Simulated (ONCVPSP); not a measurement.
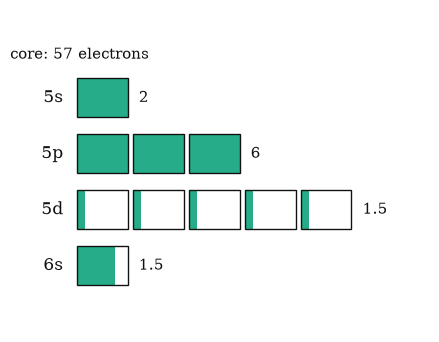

*The valence shells of the reference configuration: a box for each of the 2l + 1 orbitals, shaded by the share of the shell that is filled, with the electron count at the right.*

Run report: Er, pseudopotential generation

System: erbium (Er, Z = 68), core [Kr] 4d10 4f11, reference valence 5s2 5p6 5d1.5 6s1.5, valence charge 11.
Method: ONCV potential, PBE, scalar-relativistic, made with ONCVPSP 4.0.1.

## Results in brief

- outcome: generated, with a spurious state above the valence levels
- cutoffs needed: 42 Ha and 82 Ha (the cutoffs at which the residual kinetic energy of the hardest occupied pseudo-wave falls to 1 and 0.1 mHa per electron)
- ghost test: no bound ghost flagged; GHOST(+) flagged for s at 56.8 eV, p at 243.9 eV
- largest excitation error: -4.5 meV (all-electron minus pseudo) for 5s2 5p6 5d1 6s0 6p1, out of 4 test configurations
- rms error of d²Exc/dni dnj: 6.15 mHa without and 0.46 mHa with the model core
- clearest signs, in the scattering phases, of states that the all-electron atom lacks: s near 2.1 Ha
- range over which the phases arctan(r R′/R) at the test radius agree within 0.05 rad (a looser test near the poles than one of phase shifts): s: up to about 1.5 Ha; p: over the whole range computed; d: up to about 0.6 Ha; f: not judged, local potential alone
- hardware: 1 CPU thread, shared host
- wall time: 6.2 s

## Notes

The scattering phases show an s state near 2.1 Ha, 2.2 Ha above the channel's reference energy, that the all-electron atom lacks; it spoils states at that energy. The open f shell is frozen into the core, so the potential fits one valence alone and carries no f magnetism.

## The input
```
# ATOM AND REFERENCE CONFIGURATION
# atsym  z   nc   nv     iexc    psfile
  Er 68.00   10    4        4      upf
#
#   n    l    f
    1    0    2.00
    2    0    2.00
    2    1    6.00
    3    0    2.00
    3    1    6.00
    3    2   10.00
    4    0    2.00
    4    1    6.00
    4    2   10.00
    4    3   11.00
    5    0    2.00
    5    1    6.00
    5    2    1.50
    6    0    1.50
#
# PSEUDOPOTENTIAL AND OPTIMIZATION
# lmax
    2
#
#   l,   rc,      ep,       ncon, nbas, qcut
    0    1.85    0.00    4    7    5.50
    1    1.45    0.00    5    8    6.20
    2    3.40    0.00    5   10    5.00
#
# LOCAL POTENTIAL
# lloc, lpopt,  rc(5),   dvloc0
    4    5    1.10    3.50
#
# VANDERBILT-KLEINMAN-BYLANDER PROJECTORs
# l, nproj, debl
    0    2    1.70
    1    2    1.60
    2    1    4.00
#
# MODEL CORE CHARGE
# icmod, fcfact, rcfact
    3    3.75    1.45
#
# LOG DERIVATIVE ANALYSIS
# epsh1, epsh2, depsh
   -4.00    5.00    0.02
#
# OUTPUT GRID
# rlmax, drl
    6.00    0.01
#
# TEST CONFIGURATIONS
# ncnf
    4
# nvcnf
#   n    l    f
    4
    5    0    2.00
    5    1    6.00
    5    2    1.00
    6    0    2.00
#
    4
    5    0    2.00
    5    1    6.00
    5    2    1.00
    6    0    1.00
#
    4
    5    0    2.00
    5    1    6.00
    5    2    1.00
    6    0    0.00
#
    5
    5    0    2.00
    5    1    6.00
    5    2    1.00
    6    0    0.00
    6    1    1.00
#
```

Run as:
```bash
oncvpsp.x < Er.dat > Er.out
```

## The program's output (extracts)
```
ONCVPSP  (Optimized Norm-Conservinng Vanderbilt PSeudopotential)
scalar-relativistic version 4.0.1

#   n    l    f        energy (Ha)
    1    0    2.00    -2.1087933E+03
    2    0    2.00    -3.5446779E+02
    2    1    6.00    -3.1350834E+02
    3    0    2.00    -7.9636344E+01
    3    1    6.00    -6.7179455E+01
    3    2   10.00    -5.1596916E+01
    4    0    2.00    -1.5912569E+01
    4    1    6.00    -1.1811743E+01
    4    2   10.00    -6.3201619E+00
    4    3   11.00    -3.2456068E-01
    5    0    2.00    -2.0339736E+00
    5    1    6.00    -1.0708481E+00
    5    2    1.50    -6.4375046E-02
    6    0    1.50    -1.5512250E-01

Reference configufation results
  iterations    34
  all-electron total energy (Ha)   -1.30861485D+04

Begin loop to  construct optimized pseudo wave functions
and semi-local pseudopoentials for all angular momenta

Calculating optimized projector #   1

 for l=   0

    Fraction of norm inside rc  0.919400
    Optimizing pswf for qcut=   5.50 a_B^-1,  ecut=  15.10 Ha
    Residual kinetic energy error=  2.01D-04 Ha

    Energy error per electron        Cutoff
         Ha          eV             Ha
         0.01000     0.27211        9.83
         0.00100     0.02721       13.04
         0.00010     0.00272       21.32
         0.00001     0.00027       38.05

Calculating optimized projector #   2

 for l=   0

    Fraction of norm inside rc  0.042974
    Optimizing pswf for qcut=   5.50 a_B^-1,  ecut=  15.10 Ha
    Residual kinetic energy error=  1.00D-04 Ha

    Energy error per electron        Cutoff
         Ha          eV             Ha
         0.01000     0.27211        6.51
         0.00100     0.02721       11.72
         0.00010     0.00272       15.10
         0.00001     0.00027       36.34

   Wellstate for l =  1  n =  6
     eigenvalue =   0.5292
     asymptotic potential =   1.0292
     half-point radius =  3.2529

Calculating optimized projector #   1

 for l=   1

    Fraction of norm inside rc  0.545512
    Optimizing pswf for qcut=   6.21 a_B^-1,  ecut=  19.26 Ha
    Residual kinetic energy error=  4.70D-03 Ha

    Energy error per electron        Cutoff
         Ha          eV             Ha
         0.01000     0.27211       16.76
         0.00100     0.02721       41.61
         0.00010     0.00272       82.21
         0.00001     0.00027       95.08

Calculating optimized projector #   2

 for l=   1

    Fraction of norm inside rc  0.109512
    Optimizing pswf for qcut=   6.21 a_B^-1,  ecut=  19.26 Ha
    Residual kinetic energy error=  2.05D-03 Ha

    Energy error per electron        Cutoff
         Ha          eV             Ha
         0.01000     0.27211       13.86
         0.00100     0.02721       22.28
         0.00010     0.00272       91.56
         0.00001     0.00027      121.03

Calculating optimized projector #   1

 for l=   2

    Fraction of norm inside rc  0.686818
    Optimizing pswf for qcut=   5.00 a_B^-1,  ecut=  12.50 Ha
    Residual kinetic energy error=  8.32D-08 Ha

    Energy error per electron        Cutoff
         Ha          eV             Ha
         0.01000     0.27211        5.65
         0.00100     0.02721        7.62
         0.00010     0.00272        9.13
         0.00001     0.00027       10.46

Construct Vanderbilt / Kleinmman-Bylander projectors

B matrix Hermiticity error, ll=   0
   1   2    1.7303E-04

  Orthonormal projector coefficients  1.1551E+01  1.7393E+00

B matrix Hermiticity error, ll=   1
   1   2    2.1382E-04

  Orthonormal projector coefficients  1.1489E+01  3.3130E+00

Model core correction analysis
  based on d2Exc/dn_idn_j

d2excae - all-electron derivatives

   -2.655439D-02   -2.309438D-02   -7.038783D-03   -1.453612D-03
   -2.309435D-02   -2.352584D-02   -1.051636D-02   -2.641914D-03
   -7.038661D-03   -1.051627D-02   -1.725155D-02   -1.741718D-02
   -1.453270D-03   -2.641033D-03   -1.741284D-02   -2.655739D-02

d2excps - pseudofunction derivatives with no core correction

   -4.626781D-02   -3.165848D-02   -8.089435D-03   -2.955164D-03
   -3.165947D-02   -3.081490D-02   -1.208169D-02   -3.208512D-03
   -8.089270D-03   -1.208163D-02   -1.891699D-02   -1.808343D-02
   -2.955957D-03   -3.207529D-03   -1.807858D-02   -2.729490D-02

rms 2nd derivative error    6.148788E-03

rmatch, rhocmatch    1.0875    6.0552

Teter function model core charge with specified parameters

d2excps - pseudofunction derivatives with core correction

   -2.620723D-02   -2.239678D-02   -6.856898D-03   -1.632442D-03
   -2.239663D-02   -2.388319D-02   -1.083191D-02   -2.751398D-03
   -6.856727D-03   -1.083189D-02   -1.829766D-02   -1.790381D-02
   -1.632039D-03   -2.750395D-03   -1.789887D-02   -2.709174D-02

rms 2nd derivative error    4.628628E-04

Pseudoatom total energy  -39.888672

Diagnostic tests using Vanderbilt-Kleinman-Bylander pseudopotentials
  1 or more projectors used as specified by nproj input data

   l    rcore       rmatch      e in        delta e   norm test  slope test

   0   1.8520939   1.9083275  -2.0339736   0.0000000   1.0001460   1.0001430
   0   1.8520939   1.9083275  -0.1551225   0.0000024   1.0000372   1.0000326

   1   1.4579539   1.5022205  -1.0708481  -0.0000109   1.0001150   1.0001444
   1   1.4579539   1.5022205   0.5291519   0.0000029   1.0003436   1.0003436

   2   3.4092358   3.5127476  -0.0643750  -0.0000000   1.0000001   1.0000014

 Testing for bound ghosts
   n   l    E NL Schr. Eq   E Basis Diag.   E Cutoff

   1   0       -2.033974       -2.033964     55.39
   2   0       -0.155120       -0.091855     55.39

   2   1       -1.070859       -1.069755    142.02

   3   2       -0.064375       -0.063671     38.12

 Testing for highly-localized positive-energy ghosts
       l    <radius>/rc     E Basis Diag.   E Cutoff

       0        0.615522        2.086785     55.39  WARNING - GHOST(+)

       1        0.928530        8.961751    142.02  WARNING - GHOST(+)

Test configuration 0

   n   l     f        eae           eps        diff
   1   0  2.0000-2108.79326027
   2   0  2.0000 -354.46779271
   2   1  6.0000 -313.50833883
   3   0  2.0000  -79.63634418
   3   1  6.0000  -67.17945545
   3   2 10.0000  -51.59691564
   4   0  2.0000  -15.91256902
   4   1  6.0000  -11.81174310
   4   2 10.0000   -6.32016188
   4   3 11.0000   -0.32456068
   5   0  2.0000   -2.03397356   -2.03397356    0.00D+00
   5   1  6.0000   -1.07084808   -1.07085894   -1.09D-05
   5   2  1.5000   -0.06437505   -0.06437507   -2.86D-08
   6   0  1.5000   -0.15512250   -0.15512013    2.37D-06

    Total energies and differences
      AE_ref= -1.30861485D+04  AE_tst= -1.30861485D+04  dif=  0.00D+00
      PS_ref= -3.98886722D+01  PS_tst= -3.98886722D+01  dif=  4.26D-14
      PSP excitation error= -4.26D-14

Test configuration 1

   n   l     f        eae           eps        diff
   1   0  2.0000-2108.81565178
   2   0  2.0000 -354.49144139
   2   1  6.0000 -313.53195513
   3   0  2.0000  -79.65949321
   3   1  6.0000  -67.20260786
   3   2 10.0000  -51.62019988
   4   0  2.0000  -15.93595182
   4   1  6.0000  -11.83524112
   4   2 10.0000   -6.34389790
   4   3 11.0000   -0.34846701
   5   0  2.0000   -2.05866796   -2.05867795   -9.99D-06
   5   1  6.0000   -1.09361827   -1.09406389   -4.46D-04
   5   2  1.0000   -0.07665455   -0.07670819   -5.36D-05
   6   0  2.0000   -0.16219141   -0.16231266   -1.21D-04

    Total energies and differences
      AE_ref= -1.30861485D+04  AE_tst= -1.30861925D+04  dif= -4.41D-02
      PS_ref= -3.98886722D+01  PS_tst= -3.99328169D+01  dif= -4.41D-02
      PSP excitation error=  7.36D-05

Test configuration 2

   n   l     f        eae           eps        diff
   1   0  2.0000-2109.05843752
   2   0  2.0000 -354.73296390
   2   1  6.0000 -313.77355014
   3   0  2.0000  -79.90064638
   3   1  6.0000  -67.44376986
   3   2 10.0000  -51.86134831
   4   0  2.0000  -16.17722241
   4   1  6.0000  -12.07653292
   4   2 10.0000   -6.58516354
   4   3 11.0000   -0.58961903
   5   0  2.0000   -2.30009068   -2.30266885   -2.58D-03
   5   1  6.0000   -1.33492906   -1.33693381   -2.00D-03
   5   2  1.0000   -0.29837998   -0.29876408   -3.84D-04
   6   0  1.0000   -0.36013139   -0.36008243    4.90D-05

    Total energies and differences
      AE_ref= -1.30861485D+04  AE_tst= -1.30859337D+04  dif=  2.15D-01
      PS_ref= -3.98886722D+01  PS_tst= -3.96737955D+01  dif=  2.15D-01
      PSP excitation error= -6.98D-05

Test configuration 3

   n   l     f        eae           eps        diff
   1   0  2.0000-2109.34618018
   2   0  2.0000 -355.01883190
   2   1  6.0000 -314.05954481
   3   0  2.0000  -80.18549058
   3   1  6.0000  -67.72863319
   3   2 10.0000  -52.14625781
   4   0  2.0000  -16.46237304
   4   1  6.0000  -12.36177479
   4   2 10.0000   -6.87045808
   4   3 11.0000   -0.87462748
   5   0  2.0000   -2.58553202   -2.59298111   -7.45D-03
   5   1  6.0000   -1.61865137   -1.62370175   -5.05D-03
   5   2  1.0000   -0.55660432   -0.55753602   -9.32D-04

    Total energies and differences
      AE_ref= -1.30861485D+04  AE_tst= -1.30854646D+04  dif=  6.84D-01
      PS_ref= -3.98886722D+01  PS_tst= -3.92048987D+01  dif=  6.84D-01
      PSP excitation error=  1.24D-04

Test configuration 4

   n   l     f        eae           eps        diff
   1   0  2.0000-2109.10907648
   2   0  2.0000 -354.78308620
   2   1  6.0000 -313.82366219
   3   0  2.0000  -79.95054331
   3   1  6.0000  -67.49366665
   3   2 10.0000  -51.91126690
   4   0  2.0000  -16.22736705
   4   1  6.0000  -12.12671412
   4   2 10.0000   -6.63537167
   4   3 11.0000   -0.63978993
   5   0  2.0000   -2.35089584   -2.35618037   -5.28D-03
   5   1  6.0000   -1.38476954   -1.38836784   -3.60D-03
   5   2  1.0000   -0.33711827   -0.33776931   -6.51D-04
   6   1  1.0000   -0.24186165   -0.24192508   -6.34D-05

    Total energies and differences
      AE_ref= -1.30861485D+04  AE_tst= -1.30857886D+04  dif=  3.60D-01
      PS_ref= -3.98886722D+01  PS_tst= -3.95286375D+01  dif=  3.60D-01
      PSP excitation error= -1.66D-04
```

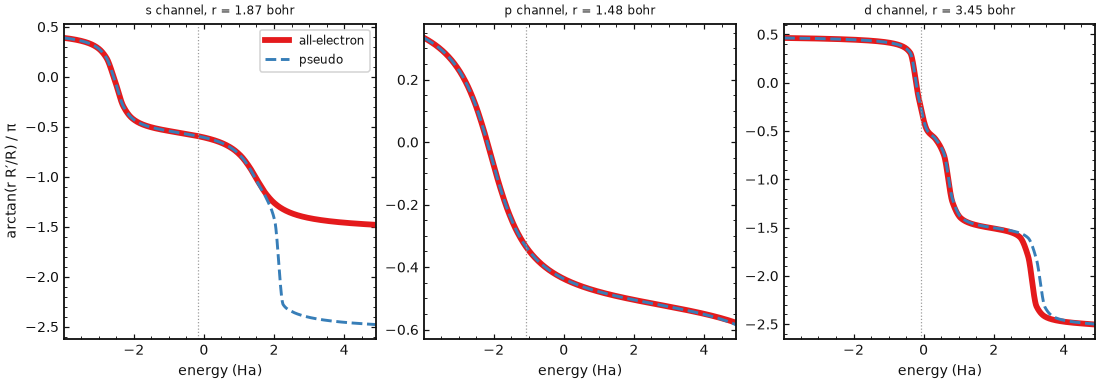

*Unwrapped phase arctan(r R′/R) in units of π against energy, all-electron (solid) and pseudo (dashed); the pseudo phase is matched to the all-electron one at the reference energy. Here R(r) is the radial function. A near-vertical step is a level narrower than the spacing of the points behind the curves. The dotted line marks the reference energy of the channel. Not drawn: f: not judged.*

- Range over which the phases agree within 0.05 rad: s: up to about 1.5 Ha; p: over the whole range drawn; d: up to about 0.6 Ha.
- Ghost states: Going away from the reference energies, the phases part by more than π/2 in: s at about 2.1 Ha (above its reference energy, pseudo phase lower, at the flagged ghost). Such a step is either a state that only one of the two atoms has or an ordinary level shifted in energy. The separate test gives: no bound ghost flagged; GHOST(+) flagged for s at 56.8 eV, p at 243.9 eV.

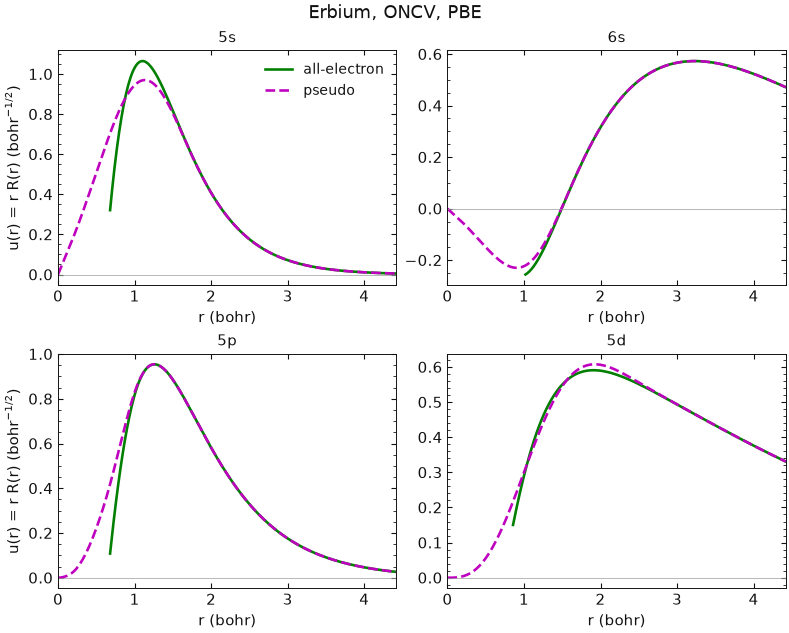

*Partial waves u(r) = r R(r), all-electron (solid) and pseudo (dashed). The innermost oscillations of some all-electron curves aren't drawn. Reference configuration 5s2 5p6 5d1.5 6s1.5.*

- Matching radii: 5s at 1.85 bohr; 6s at 1.85 bohr; 5p at 1.45 bohr; 5d at 3.40 bohr. The curves merge smoothly, so the plot gives these only roughly.
- Nodes of the pseudo-waves: 5s has no node; 6s has a node at about 1.5 bohr; 5p has no node; 5d has no node. A node in 6s is expected, since a lower shell of the same l is also in the valence and the two must stay orthogonal.

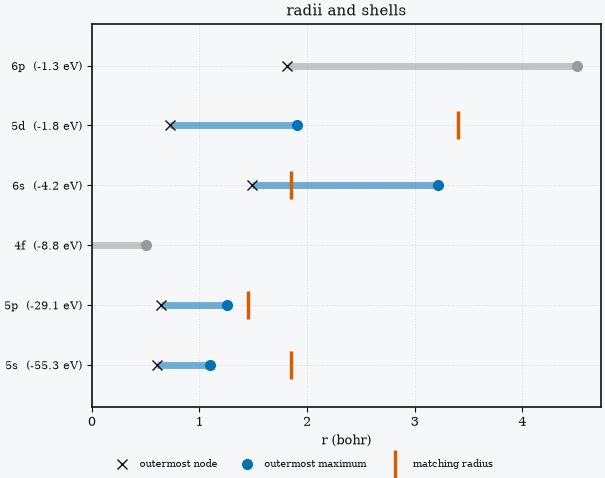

*Outer shells of the all-electron reference atom: each bar runs from the outermost node (or the nucleus) to the outermost maximum of u(r); the tick is the radius chosen for the pseudo-wave. Shells without a tick have no pseudo-wave of their own. Levels, nodes and maxima are from ld1.x, scalar-relativistic.*

- Radii against the shells: 5s: 1.85 bohr, outside the maximum; 5p: 1.45 bohr, outside the maximum; 6s: 1.85 bohr, between node and maximum; 5d: 3.40 bohr, outside the maximum.

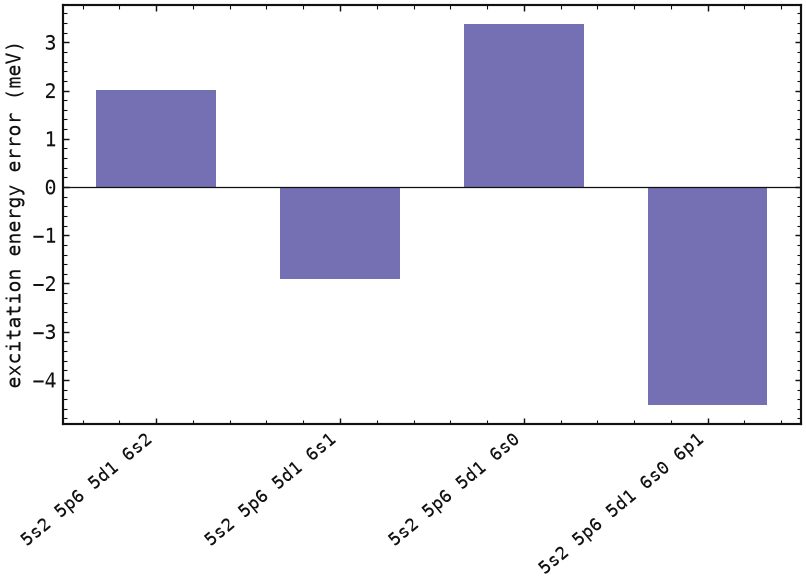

*Errors, all-electron minus pseudo, of the energies of valence configurations relative to the unpolarised reference 5s2 5p6 5d1.5 6s1.5.*

- Worst configuration: 5s2 5p6 5d1 6s0 6p1 (charge +1): the error is -4.5 meV on an all-electron energy of +9.79 eV relative to the reference, or 0.046 %.
- Configurations within 10 meV and within 50 meV: 4 and 4 of 4.
